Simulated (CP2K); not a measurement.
**CH4OZn (SMILES [CH3][Zn][OH]) at GFN2-xTB**

What is the energy change on altering one bond length of CH4OZn at GFN2-xTB? 

Program for the calculation: CP2K 2026.2.

4 further runs of the same task are left out: 3 that didn't finish, 1 set aside as unsound or not needed. Runs told in other sessions of the task aren't counted.

## Step 1: The structure to begin with

CH4OZn: 7 atoms, total charge 0, spin state singlet. As SMILES, `[CH3][Zn][OH]`. Geometry: relaxed at PBE0-D4/def2-TZVP.

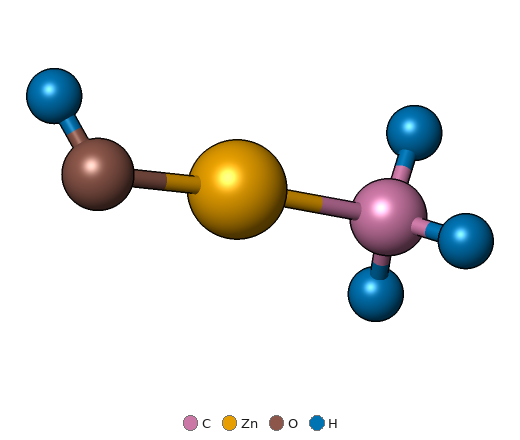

The structure, seen from a chosen angle (carbon pink, zinc amber, oxygen brown, hydrogen blue).

## Step 2: A single-point energy at GFN2-xTB

The input, job.inp:

```
&FORCE_EVAL
  METHOD Quickstep
  &DFT
    ! Quickstep
    &QS
      METHOD XTB
      EPS_DEFAULT 1.0E-10
      &XTB
        GFN_TYPE TBLITE
        &TBLITE
          METHOD GFN2
        &END TBLITE
        CHECK_ATOMIC_CHARGES F
      &END XTB
    &END QS
    ! cluster boundary conditions
    &POISSON
      PERIODIC NONE
      POISSON_SOLVER ANALYTIC
    &END POISSON
    ! SCF settings
    &SCF
      SCF_GUESS ATOMIC
      EPS_SCF 1.0E-07
      MAX_SCF 150
      ADDED_MOS 2
      &DIAGONALIZATION
        ALGORITHM STANDARD
      &END DIAGONALIZATION
      &MIXING
        METHOD DIRECT_P_MIXING
        ALPHA 0.4
      &END MIXING
      &SMEAR ON
        METHOD FERMI_DIRAC
        ELECTRONIC_TEMPERATURE [K] 300
      &END SMEAR
    &END SCF
    ! extra output
    &PRINT
      &MOMENTS
        PERIODIC F
        REFERENCE COM
        MAX_MOMENT 1
      &END MOMENTS
      &MO ON
        ENERGIES T
        OCCUPATION_NUMBERS T
        NDIGITS 6
        &EACH
          QS_SCF 0
        &END EACH
        ADD_LAST NUMERIC
      &END MO
      &HIRSHFELD OFF
      &END HIRSHFELD
    &END PRINT
  &END DFT
  &SUBSYS
    ! vacuum box
    &CELL
      ABC 12.1 11 10.2
      PERIODIC NONE
    &END CELL
    &COORD
      SCALED T
      C    0.39493388   0.56178182   0.45899020
      Zn   0.52365289   0.46568182   0.49599020
      O    0.64391736   0.37486364   0.51845098
      H    0.33114876   0.50645455   0.41236275
      H    0.41552893   0.63683636   0.39332353
      H    0.36080165   0.59984545   0.54919608
      H    0.66885124   0.36316364   0.60667647
    &END COORD
  &END SUBSYS
&END FORCE_EVAL

&GLOBAL
  PROJECT_NAME job
  RUN_TYPE ENERGY
  PRINT_LEVEL MEDIUM
&END GLOBAL
```

On the command line:

```
$ OMP_NUM_THREADS=1 cp2k.psmp -i job.inp > job.out 2>&1
```

The log of the run, cut to the lines that bear on the results:

```text
CP2K| version string:                                       CP2K version 2026.2
[...]
 GLOBAL| Method name                                                        CP2K
[...]
 GLOBAL| Run type                                                         ENERGY
[...]
                             - Atoms:                                          7
[...]
                             - Spherical basis functions:                     16
[...]
 Number of electrons:                                                         16
[...]
  *** SCF run converged in    26 steps ***
[...]
  Fermi energy:                                                -0.24537815724213
[...]
 TB_DIPOLE| Moment [Debye]         -1.95515036       1.44749054       0.83677417
 TB_DIPOLE| Derivative [a.u.]       0.00000000       0.00000000       0.00000000
[...]
 ENERGY| Total FORCE_EVAL ( QS ) energy [hartree]             -8.761711295878960
[...]
```

Wall time 0.29 s (1 thread of Arm Neoverse V1, shared host).

## Step 3: The distorted shape at the same level

The input, gas.inp:

```
&force_eval
    method QUICKSTEP
    &dft
        charge 0
        multiplicity 1
        &qs
            method XTB
            eps_default 1.0E-10
            &xtb
                gfn_type TBLITE
                &tblite
                    method GFN2
                &end tblite
                check_atomic_charges F
            &end xtb
        &end qs
        &poisson
            periodic NONE
            poisson_solver ANALYTIC
        &end poisson
        &scf
            scf_guess ATOMIC
            eps_scf 1.0E-07
            max_scf 150
            added_mos 2
            &diagonalization
                algorithm STANDARD
            &end diagonalization
            &mixing
                method DIRECT_P_MIXING
                alpha 0.4
            &end mixing
            &smear ON
                method FERMI_DIRAC
                electronic_temperature [K] 300
            &end smear
        &end scf
        &print
            &moments
                periodic F
                reference COM
                max_moment 1
            &end moments
            &mo ON
                energies T
                occupation_numbers T
                ndigits 6
                &each
                    qs_scf 0
                &end each
                add_last NUMERIC
            &end mo
            &hirshfeld OFF
            &end hirshfeld
        &end print
    &end dft
    &subsys
        &cell
            abc [angstrom] 12.8 11.5 10.3
            periodic NONE
        &end cell
        &coord
            SCALED T
            C    0.37225691   0.58081374   0.45382748
            Zn   0.49393660   0.48889200   0.49046825
            O    0.66446965   0.35858626   0.52383272
            H    0.31196004   0.52789200   0.40765272
            H    0.39172566   0.65260504   0.38879835
            H    0.33999129   0.61722243   0.54315757
            H    0.68803996   0.34739496   0.61120165
        &end coord
    &end subsys
&end force_eval
&global
    project gas
    run_type ENERGY
    print_level MEDIUM
&end global
```

On the command line:

```
$ OMP_NUM_THREADS=1 cp2k.psmp -i gas.inp > gas.out 2>&1
```

The log of the run, cut to the lines that bear on the results:

```text
CP2K| version string:                                       CP2K version 2026.2
[...]
 GLOBAL| Method name                                                        CP2K
[...]
 GLOBAL| Run type                                                         ENERGY
[...]
                             - Atoms:                                          7
[...]
                             - Spherical basis functions:                     16
[...]
 Number of electrons:                                                         16
[...]
  *** SCF run converged in    44 steps ***
[...]
  Fermi energy:                                                -0.32949898062404
[...]
 TB_DIPOLE| Moment [Debye]         -4.38307297       3.09276411       0.21972859
 TB_DIPOLE| Derivative [a.u.]       0.00000000       0.00000000       0.00000000
[...]
 ENERGY| Total FORCE_EVAL ( QS ) energy [hartree]             -8.702581474295513
[...]
```

It took 0.34 s on 1 thread of Arm Neoverse V1, shared host.

## Step 4: Results

Level: GFN2-xTB.

| quantity | value |
| --- | --- |
| first shape: total energy | -8.76171 Eh |
| first shape: dipole moment (from atomic charges alone) | 2.57 D |
| first shape: HOMO energy | -10.86 eV |
| first shape: LUMO energy | -5.78 eV |
| first shape: HOMO–LUMO gap | 5.08 eV |
| first shape: dispersion energy | -5.51 kJ/mol |
| distorted shape: total energy | -8.70258 Eh |
| distorted shape: dipole moment (from atomic charges alone) | 5.37 D |
| distorted shape: HOMO energy | -9.93 eV |
| distorted shape: LUMO energy | -8.07 eV |
| distorted shape: HOMO–LUMO gap | 1.86 eV |
| distorted shape: dispersion energy | -5.87 kJ/mol |
| energy change with the Zn2–O3 bond stretched from 1.780 to 2.670 Å | 1.609 eV |

**Reading.** With the Zn2–O3 bond stretched from 1.780 to 2.670 Å the energy rises by 1.61 eV (155 kJ/mol). The first shape isn't relaxed at this level, so the change isn't measured from a minimum. A restricted reference can't describe the breaking bond well at this length. The dipole (first shape) comes from point charges on the atoms alone, without atomic dipoles, so it is partial. The dipole (distorted shape) comes from point charges on the atoms alone, without atomic dipoles, so it is partial.
